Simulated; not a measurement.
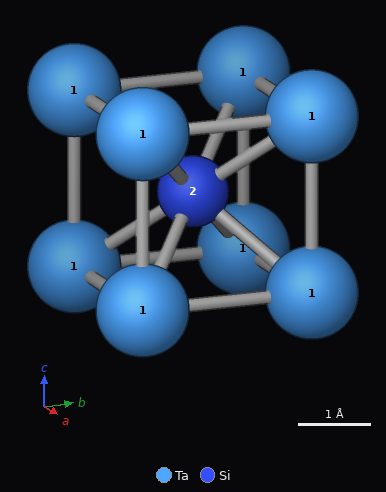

*The structure (ball-and-stick view of the cell of the calculation, seen slightly off an axis; atoms are numbered from 1 in the order of the input). An atom can appear more than once, as a periodic image.*

Near neighbours in the periodic cell (some may lie outside the picture): Ta has 8 Si at 2.22 Å and 6 Ta at 2.56 Å; Si has 6 Si at 2.56 Å and 8 Ta at 2.22 Å.

# Single-point calculation, with input and output: TaSi

The run: single-point calculation of TaSi (Pm-3m, 2 atoms in the cell). Method and program: DFT, PBEsol, plane waves, PAW, no spin polarisation.

Some settings of this run were made unusual or wrong on purpose. Figures and captions count atoms from 1; the log counts them from 0 in places.

Log:
```
Engine: dft, aarch64-unknown-linux-gnu
Pseudopotentials: kind: paw
Pseudopotential: Ta, paw, valence charge 13, recommended cutoff 420 eV (normal), Ta.paw
Pseudopotential: Si, paw, valence charge 4, recommended cutoff 420 eV (normal), Si.paw
Functional definition: PBEsol
  exchange = pbesol_x
  correlation = pbesol_c
Crystal: 2 atoms, lattice volume = 16.776 Å³
Basis set: ecut = 420 eV, 341 PW (Γ), exchange–correlation on 36×36×36 points (8 copies of the dense FFT grid, shifted against one another)
Bands: 13, of which v1, the nominal top of the filled ones, is band 9 counted from 1 (8 counted from 0)
Symmetry: 48 space group operations
Space group: Pm-3m (ITA 221), of the structure as read, at distance tolerance 2.6e-5 Å
k-points: 1
Non-local potential: Ta, projectors of the file, l = 0: 3, l = 1: 2, l = 2: 2, l = 3: 1
Non-local potential: Si, projectors of the file, l = 0: 2, l = 1: 2, l = 2: 2
PAW form: soft (Blöchl's): semilocal exchange-correlation on the pseudo side does not see the compensation charge
PAW frozen core: Ta, regenerated for the run's functional, and the local potential with it (the file was generated under x = pbe(κ = 0.804, μ = 0.2195149727645171), c = pbe(β = 0.06672455060314922))
PAW frozen core: Si, regenerated for the run's functional, and the local potential with it (the file was generated under x = pbe(κ = 0.804, μ = 0.2195149727645171), c = pbe(β = 0.06672455060314922))
PAW one-centre angular grid: Ta, 590 points (default); XC on 64 Gauss nodes
PAW one-centre angular grid: Si, 110 points (default); XC on 64 Gauss nodes
Initial density: superposition of atomic densities (neutral atoms: chi_scale 0, normalization atom), corrected by the library's trained network
Initial wavefunctions: pseudopotential atomic-orbital guess
Functional: x = pbesol(κ = 0.804, μ = 0.12345679012345678), c = pbesol(β = 0.046)
SCF iter   1: F=—  HF=-10405.095065 eV  |F-HF|=—  |Δ(HF+E_count)|=         —  Δρ=6.57e-2  dr2=5.29e-1  ethr=1.77e-3  ⟨swp⟩=6.0  Hψ=171  notcnv=0
automatic band count: the SCF goes on with 17 bands, as 13 were too few: the levels above may hold too much charge
preconditioner: auto → none  [insulator: Δε(μ)=11.658 eV  Ē_g=30.919 eV  σ=0.050 eV  W_gap=0.68  n_scr=6 (ndim 8)  ℏωp=35.1 eV  f_vac=0.000  D(μ)=43.72/eV (n_scr^D=2600)  ε∞_Penn≈2.3]
SCF iter   2: F=—  HF=-10404.949489 eV  |F-HF|=—  |Δ(HF+E_count)|=   1.46e-1  Δρ=3.47e-2  dr2=2.12e-1  ethr=1.77e-3  ⟨swp⟩=3.0  Hψ=36  notcnv=0
SCF iter   3: F=—  HF=-10404.928493 eV  |F-HF|=—  |Δ(HF+E_count)|=   2.10e-2  Δρ=1.28e-2  dr2=1.52e-2  ethr=1.24e-3  ⟨swp⟩=2.0  Hψ=21  notcnv=0
SCF iter   4: F=—  HF=-10404.927014 eV  |F-HF|=—  |Δ(HF+E_count)|=   1.48e-3  Δρ=1.78e-2  dr2=5.73e-2  ethr=8.97e-5  ⟨swp⟩=1.0  Hψ=17  notcnv=0
SCF iter   5: F=—  HF=-10404.925586 eV  |F-HF|=—  |Δ(HF+E_count)|=   1.43e-3  Δρ=8.62e-3  dr2=1.38e-2  ethr=8.97e-5  ⟨swp⟩=1.0  Hψ=17  notcnv=0
SCF iter   6: F=—  HF=-10404.925114 eV  |F-HF|=—  |Δ(HF+E_count)|=   4.72e-4  Δρ=3.79e-4  dr2=2.35e-5  ethr=8.13e-5  ⟨swp⟩=1.0  Hψ=17  notcnv=0
SCF iter   7: F=—  HF=-10404.925146 eV  |F-HF|=—  |Δ(HF+E_count)|=   3.22e-5  Δρ=8.40e-5  dr2=1.09e-6  ethr=1.38e-7  ⟨swp⟩=1.0  Hψ=17  notcnv=0
SCF iter   8: F=-10404.925146 eV  HF=-10404.925146 eV  |F-HF|=2.84e-8  |Δ(HF+E_count)|=   2.36e-8  Δρ=1.69e-5  dr2=3.83e-8  ethr=5.88e-10  ⟨swp⟩=6.0  Hψ=91  notcnv=0
SCF 1 converged in 8 iterations: F = -10404.925146 eV  dr2 = 3.83e-8
  greatest PAW one-centre occupation: 1.000 electrons in one spin orbital (limit 2), on the Ta atom at site 0 (counted from 0), in its partial waves of l = 0
```

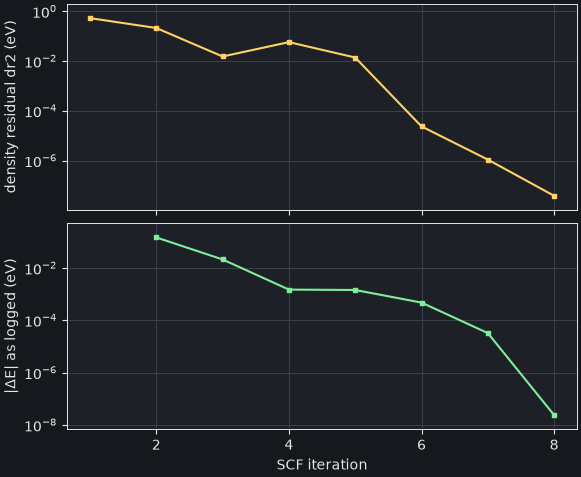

*Convergence of the self-consistent field: density residual dr2 and size of the energy change against the SCF iteration.*

The residual comes down, with one marked jump up, by a factor of about 4, at step 4.

```
SCF converged after 8 iterations
Free energy (F): -10404.925146 eV
Harris-Foulkes:  -10404.925146 eV  (|F-HF|=2.84e-8)
Internal energy: -10404.587951 eV  (E = F + TS)
E sigma→0 (E₀):  -10404.756549 eV
Entropy (-TS):   -0.337195 eV (-168.597 meV/atom)
Fermi energy:    35.794809 eV
--- Per-component energies (eV) ---
  E_band       = 156.933300
  E_kinetic    = 483.829972
  E_local      = -348.636321  (includes V_loc(G=0)·N_el)
  E_nonlocal   = 61.440977
  E_hartree    = 182.017543
  E_xc         = -292.499730
  E_vxc        = -277.112068  (∫ρ·V_xc dr)
  E_paw        = -8780.137623  (= ΣΔE_a)
  E_vpaw       = -126.628577  (= ΣTr[D̂ρ^β])
  E_aug_tail   = 0.000226  (compensation charges beyond the density's cutoff)
  E_ewald      = -1710.848203
  E_core_change = 0.245207  (= ΣΔE_core)
  E_smearing   = -0.337195  (= −TS)
  E_closure    = -0.000000  (closes the sum)
  Σ components = -10404.925146   (vs F -10404.925146, Δ=0.00e0)
--- Forces (eV/Å), atoms counted from 1 ---
  atom   1  Ta     0.00000000    -0.00000000     0.00000000
  atom   2  Si     0.00000000    -0.00000000     0.00000000
  max |Σ_I F_I| component: 5.62e-23 eV/Å
--- Stress (GPa, compression-positive) ---
      474.571608       0.000000       0.000000
        0.000000     474.571608       0.000000
        0.000000       0.000000     474.571608
  P = ⅓ Tr σ = 474.5716 GPa (4745.716 kbar)
--- Band table (eV) ---
  k-point 0: bands = ["-34.6019", "-0.9828", "-0.9828", "-0.9828", "14.4596", "23.8915", "23.8915", "35.8468", "35.8468", "35.8468", "35.8528", "35.8528", "35.8528", "44.5551", "44.5551", "51.4427", "51.4427"]
--- Löwdin populations: 2 sites ---
  site symbol       q [e]
     0     Ta     14.2166
     1     Si      2.4524
  spilling = 0.019471 (of n_electrons = 17.000000)
```

File populations.tsv:
```
# site	symbol	l	j	q
# orbitals = lowdin
# n_electrons = 17.000000
# spilling = 0.019471
0	Ta	0_5S	-	1.999568
0	Ta	0_6S	-	1.278219
0	Ta	1_5P	-	5.810287
0	Ta	2_5D	-	5.128557
1	Si	0_3S	-	0.720820
1	Si	1_3P	-	1.731544
```

This output came from the following input.

Input file:
```yaml
crystal:
  lattice:
    - [2.5599360963, 0.0, 0.0]
    - [0.0, 2.5599360963, 0.0]
    - [0.0, 0.0, 2.5599360963]
  atoms:
    - { symbol: Ta, position: [0.0, 0.0, 0.0] }
    - { symbol: Si, position: [0.5, 0.5, 0.5] }
kpoints:
  mp_grid: { grid: [1, 1, 1] }
scf:
  occupations: { method: fermi_dirac, width: 0.05 }
  max_iter: 75
hamiltonian:
  xc: pbesol
  pseudopotentials: { kind: paw }
output:
  forces: true
  stress: true
  eigenvalues: true
  populations: true
```

Launch command:
```bash
dft run input.yaml --threads 1 --pin off --max-ram 2048MiB --backend cpu --events-out ev --progress --plain --runs-dir out
```

What the run reported:

| quantity | value |
| --- | --- |
| outcome | converged |
| space group (tolerance 0.01 Å) | Pm-3m (221) |
| electrons treated | 17 |
| free energy | −10404.9251 eV |
| Fermi energy | 35.795 eV |
| pressure | 474.57 GPa |
| largest force (length of the vector) | under 0.001 eV/Å |
| hardware | 1 thread of Arm Neoverse V1, 112 GiB of memory available, shared host |
| wall time | 0.6 s |
| peak memory | 0.24 GiB |

This input holds a deliberate fault: one k-point for a small cell (`kpoints.mp_grid.grid`). One point cannot sample the zone of a small cell. The run converged all the same; its numbers are those of the faulty input and shouldn't be used.
